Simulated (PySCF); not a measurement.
**C4H7F3O: density, localisation and related maps**

Input file:

```
{"job": {"kind": "nmr", "xc": "KT2", "basis": "pcSseg-1", "pop": false}, "charge": 0, "multiplicity": 1}
O     -2.869335    -0.126680     0.106802
C     -1.602619    -0.729238     0.121861
C     -0.472705     0.283230    -0.093780
C      0.887668    -0.407502    -0.167029
C      1.997734     0.604526    -0.362378
F      1.866849     1.298240    -1.502011
F      3.207106     0.023031    -0.406835
F      2.048749     1.508202     0.628834
H     -2.917908     0.529807     0.810988
H     -1.617124    -1.454668    -0.695006
H     -1.439623    -1.271635     1.065095
H     -0.469812     1.004356     0.728482
H     -0.660777     0.828281    -1.021070
H      1.098458    -0.953521     0.754653
H      0.925685    -1.104471    -1.006020
```

Launched as:

```sh
OMP_NUM_THREADS=1 python ens_run.py task.json out
```

Geometry: GFN2-xTB.

Computed with PySCF 2.14.0, KT2/pcSseg-1, SCF density, gas phase, non-relativistic.

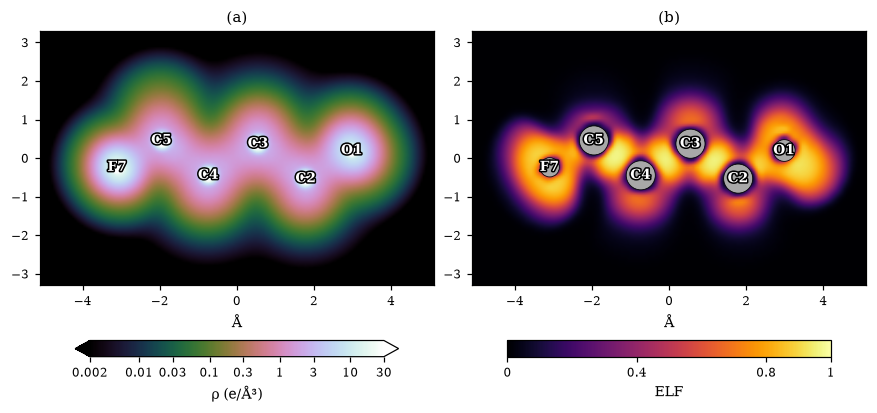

Figure 1. (a) total electron density; (b) ELF on the plane of atoms C3, C4 and C5. Grey discs cover the atomic cores in the ELF map.

What do the fields say about this system?

- Atoms in the plane: O, C and F.
- C–F (1.34 Å): the density is about 2.3 e/Å³ at the midpoint; the ELF peaks at about 0.85 between the atoms: a shared but strongly polarised pair.
- C–O (1.40 Å): ρ at the midpoint is about 2.1 e/Å³, with its minimum of 1.8 e/Å³ about 0.5 Å from C; the ELF peaks at about 0.90 between the atoms: a polar covalent bond.
- C–C (1.51 Å): ρ at the midpoint is about 1.8 e/Å³; the ELF peaks at about 0.95 between the atoms (a covalent bond).
- The ELF also peaks beside F7 and O1, away from the bonds: lone-pair regions.

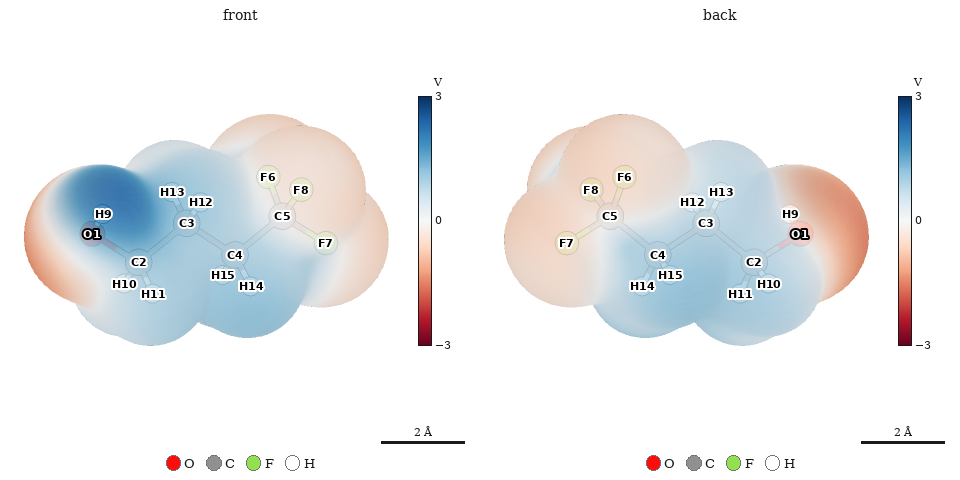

Figure 2. The electrostatic potential painted on the density surface at 0.002 e/bohr³, seen from the front and from behind; red is negative and blue positive.

Where is the surface potential most negative and most positive?

The most negative region (about −1.4 V) lies over O1, the most positive (about +2.3 V) over H9. O1 is the likeliest acceptor of a hydrogen bond.

What dipole moment does the calculation give?

Its dipole moment is 1.73 D.

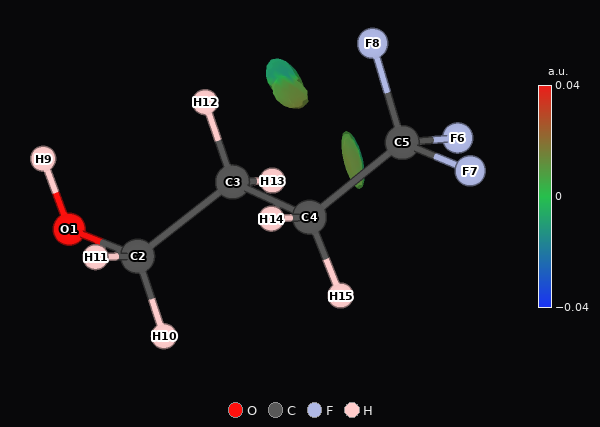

Figure 3. Non-covalent interaction (NCI) plot: the surface where the reduced density gradient is 0.6, for densities under 0.05 a.u., coloured by sign(λ₂)ρ; seen at an oblique angle.

Identify the weak interactions.

Near H13, F6 and C3: mostly steric crowding (olive to red); near H12, F8 and C3: mostly steric crowding (olive to red).

The KT2/pcSseg-1 NMR shielding run behind this (15 atoms in its input) took 34 s of wall time on one thread of Arm Neoverse V1, with a peak memory of 0.64 GiB. The host was shared with other jobs, which can slow a run.
